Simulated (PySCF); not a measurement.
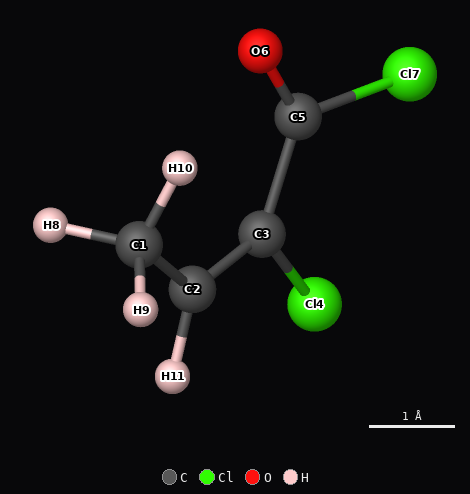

**Figure 1.** The input geometry (ball-and-stick view, seen at a tilt; atoms are numbered from 1 in the order of the input). Bond lengths as drawn: C–C 1.34 to 1.48 Å, C–Cl 1.73 to 1.76 Å, C–H 1.08 to 1.09 Å and C–O 1.19 Å.

# Excited-state calculation, with input and output: C₄H₄Cl₂O

System: C₄H₄Cl₂O.
Method: TDA OPBE/6-31G*, vertical, gas phase, core orbitals frozen in the response (PySCF 2.14.0).

The geometry comes from this level: GFN2-xTB. It belongs to a series of runs on one base structure; here: OPBE/6-31G*; 6 states, TDA; conv 1e-06; aux def2-universal-jkfit.

## What the program printed
```
final grid: 101024 points
cycle   1  E = -1150.0961369283  dE =  9.723e-01  |g| = 8.564e-01  |ddm| = 3.675e+00
cycle   2  E = -1148.6858210537  dE =  1.410e+00  |g| = 2.636e+00  |ddm| = 3.136e+00
cycle   3  E = -1150.2089967525  dE = -1.523e+00  |g| = 3.741e-01  |ddm| = 2.834e+00
cycle   4  E = -1150.2394107949  dE = -3.041e-02  |g| = 2.065e-01  |ddm| = 7.322e-01
cycle   5  E = -1150.2480739195  dE = -8.663e-03  |g| = 1.062e-01  |ddm| = 3.468e-01
cycle   6  E = -1150.2511193386  dE = -3.045e-03  |g| = 3.313e-02  |ddm| = 1.447e-01
cycle   7  E = -1150.2514003440  dE = -2.810e-04  |g| = 8.155e-03  |ddm| = 3.983e-02
cycle   8  E = -1150.2514176880  dE = -1.734e-05  |g| = 2.988e-03  |ddm| = 1.475e-02
cycle   9  E = -1150.2514202870  dE = -2.599e-06  |g| = 6.696e-04  |ddm| = 4.729e-03
cycle  10  E = -1150.2514203762  dE = -8.929e-08  |g| = 3.128e-04  |ddm| = 1.023e-03
converged SCF energy = -1150.2514203762

Static polarisability (au): isotropic 66.446, principal 33.410 65.543 100.386

Singlet excitations
state   eV       nm        f      main configurations
  1   3.7942    326.8   0.00009   H-1->L 0.85, H->L 0.14
  2   4.5351    273.4   0.02572   H-2->L 0.78, H->L 0.18
  3   4.7085    263.3   0.12155   H->L 0.53, H-2->L 0.20, H-1->L 0.12
  4   5.2658    235.5   0.03717   H-3->L 0.59, H-4->L 0.35
  5   5.3926    229.9   0.01457   H-4->L 0.63, H-3->L 0.29
  6   6.1565    201.4   0.00532   H->L+1 0.91

Triplet excitations (Tamm-Dancoff, eV): 3.0203 3.5206 4.3687 4.5830 5.2060
```

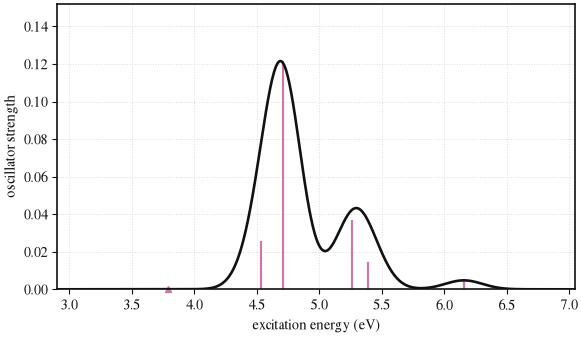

**Figure 2.** Computed excitations as sticks (degenerate states added up, dark ones marked on the axis), with a Gaussian envelope of 0.35 eV full width at half maximum, scaled to the tallest. Of the 6 states the lowest lies at 3.79 eV (f = 0.000); the strongest line is at 4.71 eV, or 263 nm (f = 0.122).

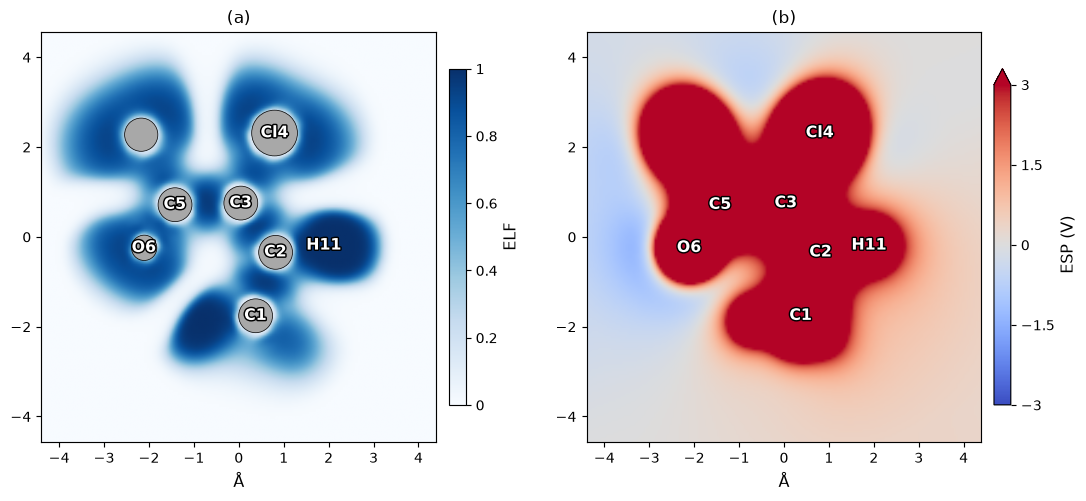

**Figure 3.** (a) electron localisation function; (b) electrostatic potential on the plane of atoms C2, C3 and Cl4. Grey discs, where drawn, cover atomic cores. The section cuts through C, Cl, O and H sites. C–O (1.19 Å): the ELF peaks at about 0.85 between the atoms (a double or triple bond). C–C (1.34 Å): the ELF peaks at about 0.95 between the atoms; a double or triple bond. C–H (1.08 Å): the ELF climbs to about 1 towards the hydrogen, as it does in any bond to H (a covalent bond by its length).

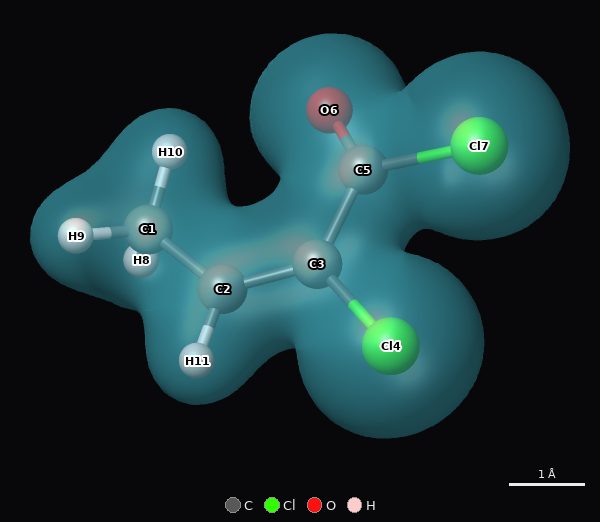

**Figure 4.** Isosurface of the total electron density at 0.2 e/Å³ (cyan), seen at a tilt. At this value the surface is in one piece. On the grid the lowest density along these lines, outside the cores, is 2.9 e/Å³ (C–O, 1.19 Å), 2.2 e/Å³ (C–C, 1.34 Å), 1.4 e/Å³ (C–Cl, 1.73 Å) and 1.9 e/Å³ (C–H, 1.08 Å).

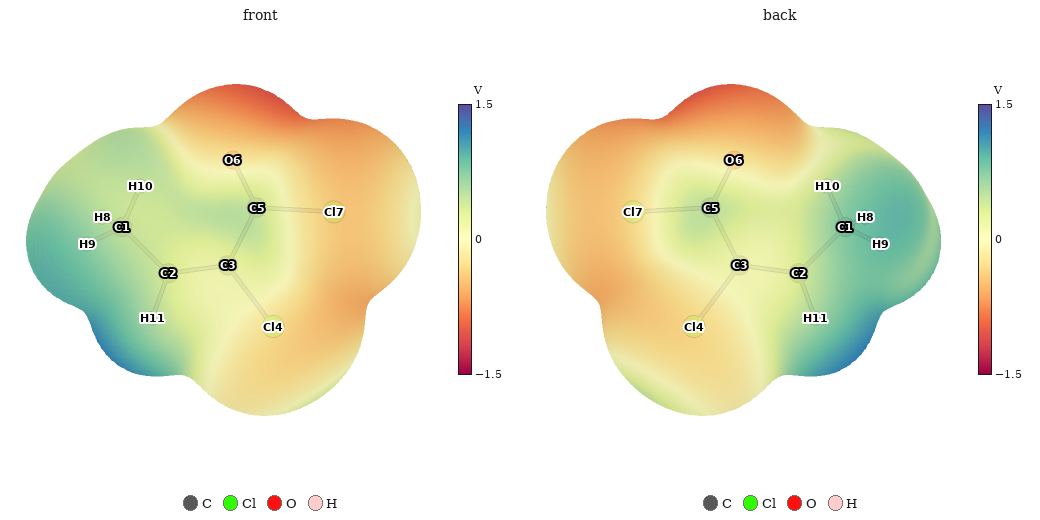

**Figure 5.** The electrostatic potential painted on the density surface at 0.001 e/bohr³, seen face on and from behind; red is negative and blue positive. A positive charge is drawn to the negative regions and a negative charge to the positive ones.

The run was set up as follows.

## Input file
```
{"job": {"kind": "uv", "xc": "OPBE", "basis": "6-31G*", "nstates": 6, "ntriplets": 5, "tda": true, "scf": {"conv": 1e-06, "aux": "def2-universal-jkfit"}}, "charge": 0, "multiplicity": 1}
C      1.529182    -0.142079     0.312238
C      0.432404     0.799974    -0.007496
C     -0.855197     0.500280    -0.241423
Cl    -1.965708     1.780308    -0.593913
C     -1.395747    -0.861203    -0.202073
O     -0.766233    -1.872379    -0.145097
Cl    -3.154361    -0.936189    -0.223781
H      2.141161    -0.289602    -0.578517
H      2.169021     0.289493     1.079508
H      1.159125    -1.111135     0.629729
H      0.711778     1.845204    -0.055139
```

The first line tells a small driver script what to run in PySCF; the rest is the geometry in Å.

Run as:
```bash
OMP_NUM_THREADS=1 python <driver script> task.json out
```

## Summary

| quantity | value |
| --- | --- |
| outcome | converged |
| total energy | −1150.251420 hartree |
| HOMO | −6.58 eV |
| LUMO | −3.03 eV |
| dipole moment | 3.24 D |
| mean polarisability | 66.45 a.u. |
| lowest singlet excitation | 3.79 eV |
| hardware | 1 CPU thread, shared host |
| wall time | 44 s |
| peak memory | 0.82 GiB |

## Notes

Settings noted for this run: OPBE/6-31G*; 6 states, TDA; conv 1e-06; aux def2-universal-jkfit.
